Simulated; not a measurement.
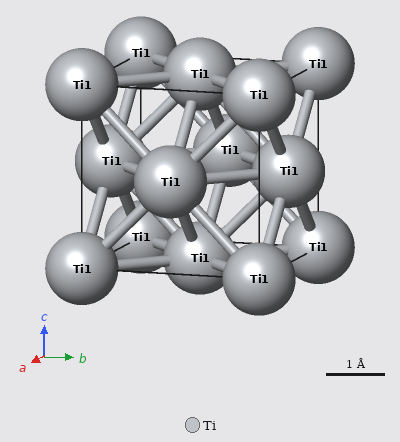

Fig. 1: The structure as given in the input (ball-and-stick view of the cell 4 times as large as that of the calculation, set on its symmetry axes, seen slightly off an axis; atoms are numbered from 1 in the order of the input). Near neighbours in the crystal (not all of them lie inside the picture): Ti has 12 Ti at 2.30 Å.

Run report: Ti, single-point calculation

Ti (Fm-3m, 1 atom in the cell), computed with DFT, PBE, PAW with the program's default frozen-core files, scalar-relativistic, no spin polarisation.

Its volume is 0.49 times that of the source entry. It belongs to a series of runs on one base structure; here: volume scaled by 0.492, to set the pressure. Figures and captions count atoms from 1; the log counts them from 0 in places.

The input
```yaml
crystal:
  lattice:
    - [0.0, 1.6238692326, 1.6238692326]
    - [1.6238692326, 0.0, 1.6238692326]
    - [1.6238692326, 1.6238692326, 0.0]
  atoms:
    - { symbol: Ti, position: [0.0, 0.0, 0.0] }
kpoints:
  mp_grid: { grid: [20, 20, 20] }
scf:
  occupations: { method: fermi_dirac, width: 0.08 }
hamiltonian:
  xc: pbe
  pseudopotentials: { kind: paw }
output:
  forces: true
  stress: true
  eigenvalues: true
```

Launched with:
```bash
dft run input.yaml --threads 1 --pin off --max-ram 3584MiB --backend cpu --events-out ev --progress --plain --runs-dir out
```

The program's output
```
Engine: dft, aarch64-unknown-linux-gnu
Pseudopotentials: kind: paw
Pseudopotential: Ti, paw, valence charge 12, recommended cutoff 420 eV (normal), Ti.paw
Functional definition: PBE
  parameter kappa = 0.804
  parameter beta = 0.06672455060314922
  exchange = pbe_x(kappa = kappa, mu = beta*pi^2/3)
  correlation = pbe_c(beta = beta)
Crystal: 1 atoms, lattice volume = 8.564 Å³
Basis set: ecut = 420 eV, 169 PW (Γ), exchange–correlation on 32×32×32 points (8 copies of the dense FFT grid, shifted against one another)
Bands: 10, of which v1, the nominal top of the filled ones, is band 6 counted from 1 (5 counted from 0)
Symmetry: 48 space group operations
Space group: Fm-3m (ITA 225), of the structure as read, at distance tolerance 2.0e-5 Å
k-points: 256 of 8000
Non-local potential: Ti, projectors of the file, l = 0: 3, l = 1: 2, l = 2: 3, l = 3: 1
PAW form: soft (Blöchl's): semilocal exchange-correlation on the pseudo side does not see the compensation charge
PAW one-centre angular grid: Ti, 590 points (default); XC on 64 Gauss nodes
Initial density: superposition of atomic densities (neutral atoms: chi_scale 0, normalization atom), corrected by the library's trained network
Initial wavefunctions: pseudopotential atomic-orbital guess
Functional: x = pbe(κ = 0.804, μ = 0.2195149727645171), c = pbe(β = 0.06672455060314922)
SCF iter   1: F=—  HF=-2495.824529 eV  |F-HF|=—  |Δ(HF+E_count)|=         —  Δρ=6.33e-2  dr2=2.04e-1  ethr=1.77e-3  ⟨swp⟩=4.1  Hψ=13323  notcnv=0
preconditioner: auto → none  [metal: Δε(μ)=0.027 eV  Ē_g=25.801 eV  σ=0.080 eV  W_gap=0.09  n_scr=0 (ndim 8)  ℏωp=40.1 eV  f_vac=0.000  D(μ)=0.60/eV (n_scr^D=8)]
SCF iter   2: F=—  HF=-2495.756183 eV  |F-HF|=—  |Δ(HF+E_count)|=   6.83e-2  Δρ=2.18e-2  dr2=2.07e-2  ethr=1.70e-3  ⟨swp⟩=3.0  Hψ=6922  notcnv=0
SCF iter   3: F=—  HF=-2495.755861 eV  |F-HF|=—  |Δ(HF+E_count)|=   3.22e-4  Δρ=7.27e-3  dr2=2.14e-3  ethr=1.73e-4  ⟨swp⟩=2.0  Hψ=3367  notcnv=0
SCF iter   4: F=—  HF=-2495.756004 eV  |F-HF|=—  |Δ(HF+E_count)|=   1.43e-4  Δρ=4.19e-4  dr2=4.12e-6  ethr=1.79e-5  ⟨swp⟩=1.0  Hψ=2560  notcnv=0
SCF iter   5: F=—  HF=-2495.756007 eV  |F-HF|=—  |Δ(HF+E_count)|=   3.05e-6  Δρ=3.33e-5  dr2=4.96e-8  ethr=3.43e-8  ⟨swp⟩=3.0  Hψ=4120  notcnv=0
SCF iter   6: F=-2495.756007 eV  HF=-2495.756007 eV  |F-HF|=2.55e-11  |Δ(HF+E_count)|=   9.82e-9  Δρ=2.48e-6  dr2=1.88e-10  ethr=4.13e-10  ⟨swp⟩=2.2  Hψ=8225  notcnv=0
SCF 1 converged in 6 iterations: F = -2495.756007 eV  dr2 = 1.88e-10
  greatest PAW one-centre occupation: 0.999 electrons in one spin orbital (limit 2), on the Ti atom at site 0 (counted from 0), in its partial waves of l = 0
```

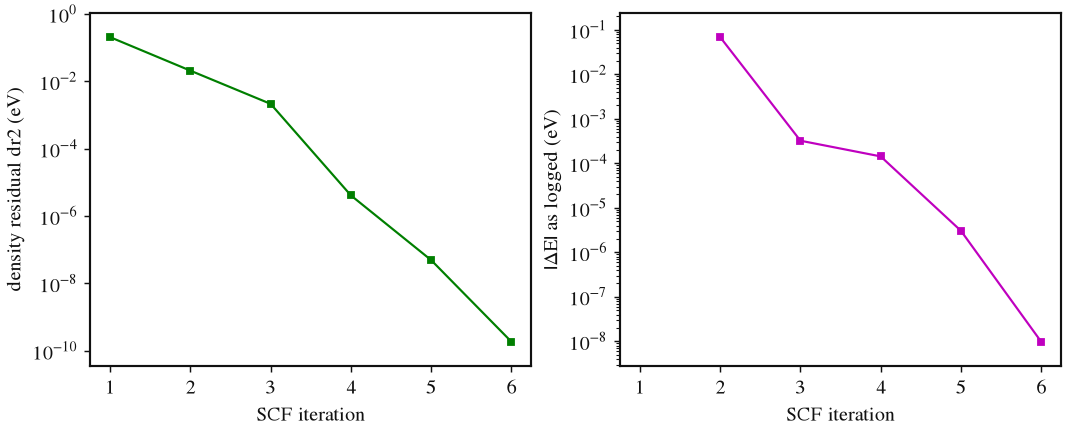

Fig. 2: Convergence of the self-consistent field: density residual dr2 and size of the energy change against the SCF iteration. The residual falls at every step.

```
SCF converged after 6 iterations
Free energy (F): -2495.756007 eV
Harris-Foulkes:  -2495.756007 eV  (|F-HF|=2.55e-11)
Internal energy: -2495.742920 eV  (E = F + TS)
E sigma→0 (E₀):  -2495.749464 eV
Entropy (-TS):   -0.013087 eV (-13.087 meV/atom)
Fermi energy:    28.674424 eV
--- Per-component energies (eV) ---
  E_band       = 28.328237
  E_kinetic    = 300.009436
  E_local      = -403.283409  (includes V_loc(G=0)·N_el)
  E_nonlocal   = 14.951067
  E_hartree    = 214.918312
  E_xc         = -104.193748
  E_vxc        = -131.142025  (∫ρ·V_xc dr)
  E_paw        = -1054.520697  (= ΣΔE_a)
  E_vpaw       = -182.043807  (= ΣTr[D̂ρ^β])
  E_aug_tail   = 0.000120  (compensation charges beyond the density's cutoff)
  E_ewald      = -1463.624001
  E_smearing   = -0.013087  (= −TS)
  E_closure    = 0.000000  (closes the sum)
  Σ components = -2495.756007   (vs F -2495.756007, Δ=0.00e0)
--- Forces (eV/Å), atoms counted from 1 ---
  atom   1  Ti    -0.00000000    -0.00000000    -0.00000000
  max |Σ_I F_I| component: 9.86e-32 eV/Å
--- Stress (GPa, compression-positive) ---
      227.838511       0.000000       0.000000
        0.000000     227.838511       0.000000
        0.000000       0.000000     227.838511
  P = ⅓ Tr σ = 227.8385 GPa (2278.385 kbar)
--- Band table (eV; the first three rows and the last of 256) ---
  k-point 0: bands = ["-28.5221", "-1.5326", "-1.5326", "-1.5326", "23.2775", "29.2765", "29.2765", "29.2765", "33.2995", "33.2995"]
  k-point 1: bands = ["-28.4878", "-1.6683", "-1.5471", "-1.5471", "23.4463", "29.1613", "29.3493", "29.3493", "33.2353", "33.2353"]
  k-point 2: bands = ["-28.3873", "-2.0561", "-1.5891", "-1.5891", "23.9126", "28.8746", "29.5441", "29.5441", "33.0792", "33.0792"]
  k-point 255: bands = ["-26.4087", "-4.7498", "-4.7498", "-3.4128", "24.7289", "28.0622", "28.0622", "32.3770", "36.8463", "46.7739"]
```

Key numbers

- outcome: converged
- space group (tolerance 0.01 Å): Fm-3m (225)
- electrons treated: 12
- free energy: −2495.7560 eV
- Fermi energy: 28.674 eV
- pressure: 227.84 GPa
- largest force (length of the vector): under 0.001 eV/Å
- hardware: 1 thread of Arm Neoverse V1, 24 GiB of memory available, shared host
- wall time: 1.9 s
- peak memory: 0.28 GiB

Remarks

The cell is under a pressure of 228 GPa at this level, so it is not at its equilibrium volume.
